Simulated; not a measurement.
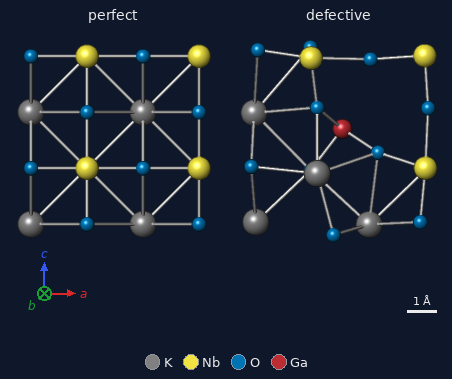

Left: perfect KNbO3. Right: the same region with a pair of point defects, after relaxing the atoms in a supercell of 40 sites. Style: ball-and-stick. Shown: the atoms within 5.0 Å of one point, in a slice 5.0 Å thick across the line of sight, along the b axis.

These are results of DFT, PBEsol, PAW, plane waves, not measurements. Settings: plane-wave cutoff 420 eV; k-point mesh 1 × 1 × 1; mesh shifted by (0.25, 0.25, 0.25); collinear spin. Fermi-Dirac smearing of 0.01 eV. The axes drawn are those of the host's conventional cell.

### Which defect is it?

A potassium atom is replaced by gallium and a niobium atom is replaced by potassium, the two sites 3.5 Å apart.

The charge state of the cell is 0.

### How does the lattice respond?

In the host the K atom has 12 O at 2.82 Å; the Ga atom ends with 4 O at 1.82 to 1.87 Å. In the host the Nb atom has 6 O at 1.99 Å; the K atom ends with 6 O at 2.26 to 2.57 Å. Of the host's atoms, an oxygen atom moves furthest from its site, by 1.13 Å. The Ga atom itself moves 1.12 Å from where it was put. The K atom itself moves 0.36 Å from where it was put. The cell's net moment is 2.00 μB.

Limits of the set-up: the periodic images lie only 8.0 Å apart, so the values are limited by the cell's size.

Run time: the PBEsol relaxation behind this (40 atoms in its input) needed 37 s of wall time on one NVIDIA GB200 GPU, with 8 threads of Arm Neoverse V2. Command: `dft run in.yaml --threads 8 --pin off --max-ram 118750MiB --runs-dir r --events-out ev --progress --plain --backend cuda --devices 0, --max-vram 170GiB`. The machine was shared, so the time is rough. The program was a development build.
